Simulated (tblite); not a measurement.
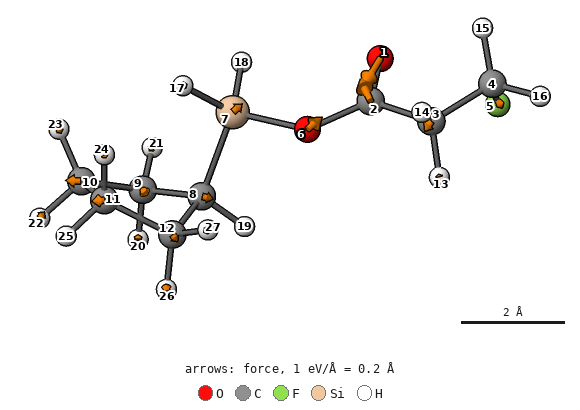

Starting geometry of C8H15FO2Si with the computed forces as orange arrows. Style: ball-and-stick. Shown from a free direction.

Method: GFN2-xTB geometry optimisation, gas phase in tblite 0.8.0. 

What follows when this structure is relaxed?

It isn't relaxed: the largest force vector, on O1, is 4.48 eV/Å. The final displacements have little in common with the starting forces (cosine between the two patterns 0.29). The atom that moves furthest after the best rigid fit is O1 (1.32 Å). By element the largest moves are O 1.32 Å, H 0.58 Å, C 0.38 Å, Si 0.35 Å, F 0.07 Å. Among the contacts that change: C2–O6 1.388 → 1.316 Å, O1–C2 1.260 → 1.201 Å, O6–Si7 1.718 → 1.673 Å, C11–C12 1.498 → 1.534 Å. Bond angles that change, for instance: Si7–C8–C12 106.7° → 113.1°, C8–Si7–H17 108.9° → 115.1°, C4–C3–H14 114.8° → 108.7°. Among other motions, torsion angles change about O6–Si7 by about 55°, C2–C3 by about 50°. The energy falls by 22.7 kcal/mol in 116 geometry steps. The run took 1.6 s on 2 threads of Intel(R) Xeon(R) Platinum 8488C (shared host).
